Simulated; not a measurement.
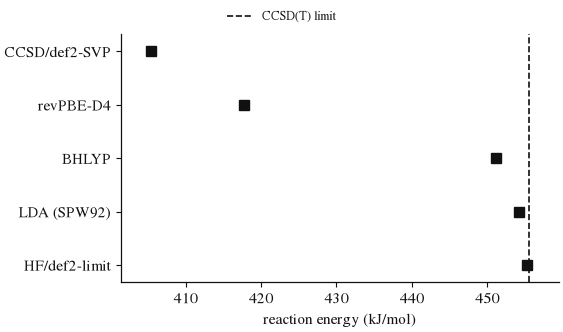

Electronic reaction energy of SiN₃H₆F (N[Si](N)(N)F) → N₂H₄ (NN) + SiNH₂F (N[Si]F) [singlet] (SMILES in brackets) at several levels (functionals in def2-TZVPP unless a basis is named), isolated molecules at PBE0-D4 triple-zeta geometries, minima by their frequencies, no zero-point or thermal terms. The line is frozen-core CCSD(T) at the basis limit (MP2 extrapolated from triple and quadruple zeta, plus CCSD(T) less MP2 in a smaller set). No dispersion term is added to BHLYP. The distance of CCSD/def2-SVP to the limit includes basis error. The limit lies 8.9 kJ/mol from CCSD(T)/def2-TZVPP, so the line itself is uncertain by a part of that.

What range do the values span, the line included?

Answer. From 405.4 kJ/mol (CCSD/def2-SVP) to 455.5 kJ/mol (CCSD(T) limit).

Give the values.

Answer.
| level | kJ/mol | less CCSD(T) limit |
| --- | --- | --- |
| CCSD/def2-SVP | 405.4 | −50.1 |
| revPBE-D4 | 417.7 | −37.7 |
| BHLYP | 451.2 | −4.3 |
| LDA (SPW92) | 454.3 | −1.2 |
| HF/def2-limit | 455.2 | −0.2 |
| CCSD(T) limit | 455.5 | 0.0 |
